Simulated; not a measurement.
# Formation energy of V_N in AlN

An N vacancy (V_N) in AlN (F4̄3m), in a supercell of 96 atoms, by r²SCAN. Formation energies are given with chemical potentials of the pure elements. For N this is the N-rich limit, where the defect costs the most; under Al-rich conditions every energy is 3.21 eV lower. Each straight piece belongs to one charge state, whose charge is the slope; dots mark the transition levels.

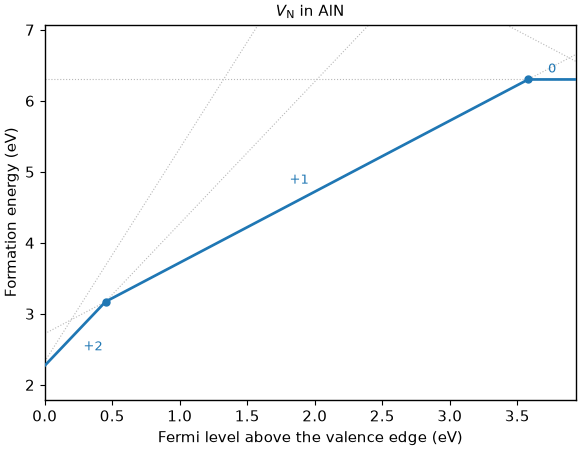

## Exercises

1. Which charge state is the lowest with the Fermi level 0.8 eV above the valence edge, and what does the defect cost there?
2. Where is the level ε(+1/0)?
3. Does it act as a donor or an acceptor when the Fermi level is in the middle of the gap?

## Answers

1. +1, at 3.52 eV.
2. 3.58 eV above the valence edge, which is 0.35 eV below the conduction edge.
3. As a donor: it is positively charged.

Charge states from +3 to −1 were run. Charged states carry corrections for the periodic images and the potential's zero, of up to 1.80 eV. The gap is 3.93 eV in r²SCAN, as a rule still less than the measured one. Whether AlN takes this structure at room conditions isn't tested here.

Unless a measurement is named, the values are calculated.

Wall times in the study that this comes from, which may hold more runs than are used here, all on 4 threads of Arm Neoverse V2, shared host:

| run | level | formula | atoms | charge | k-mesh | cutoff | runs | wall time |
| --- | --- | --- | --- | --- | --- | --- | --- | --- |
| relaxation of atoms | r2SCAN | Al48N47 | 95 | -1 to +3 | 1×1×1 | 500 eV | 3 | 96 s to 3.2 min each |
| relaxation of atoms | r2SCAN, spin-polarised | Al48N47 | 95 | -1 to +3 | 1×1×1 | 500 eV | 4 | 5.3 to 9.4 min each |
| relaxation of atoms and bands | r2SCAN | AlN | 2 | 0 | 3×4×4 | 500 eV | 1 | 2.9 s |
| SCF, from a saved state | r2SCAN | Al48N47 | 95 | -1 to +3 | 2×2×2 | 500 eV | 3 | 2.3 to 2.5 min each |
| SCF, from a saved state | r2SCAN, spin-polarised | Al48N47 | 95 | 0 | 2×2×2 | 500 eV | 6 | 4.9 to 6.5 min each |
| SCF and fields at the nuclei, from a saved state | r2SCAN, spin-polarised | Al48N47 | 95 | -1 to +3 | 2×2×2 | 500 eV | 4 | 5.3 to 6 min each |
| SCF and bands | r2SCAN | AlN | 2 | 0 | 6×8×8 | 500 eV | 1 | 3 s |
| place-levels (post-processing) | r2SCAN | Al48N47 | 95 | 0 | – | – | 1 | 0.81 s |

Each time is that of one step. Some steps read the files of earlier runs, which need not all be listed here.
